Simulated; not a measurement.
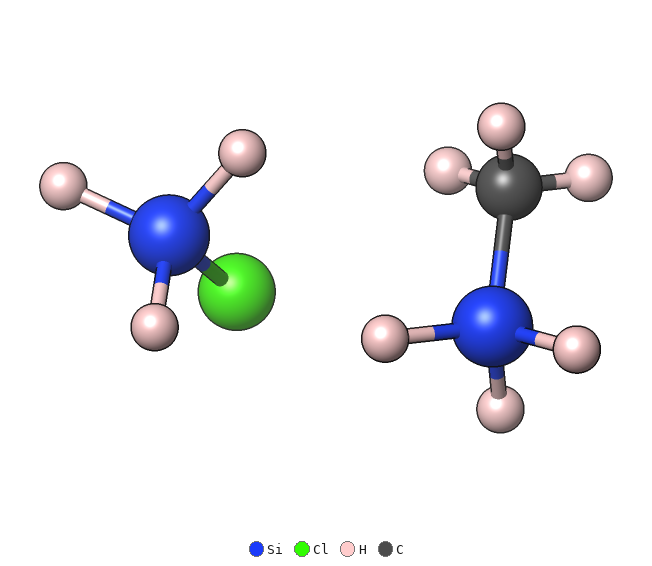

Figure made from data computed with an electronic-structure code.

A ball-and-stick model of a molecule. Every bond is drawn as one stick, whatever its order.

What is the molecular formula?

CH₉ClSi₂, 13 atoms: 1 carbon, 9 hydrogen, 1 chlorine and 2 silicon. Judged by distances it falls into 2 fragments: ClH3Si, CH6Si.

Give the symmetry (Schoenflies symbol).

C1.

Cost: the PBE0-D4/def2-TZVP run behind this (13 atoms in its input) took 46 s of wall time on 8 threads of Arm Neoverse V1. The host was shared, so the time is rough. The program was a development build.
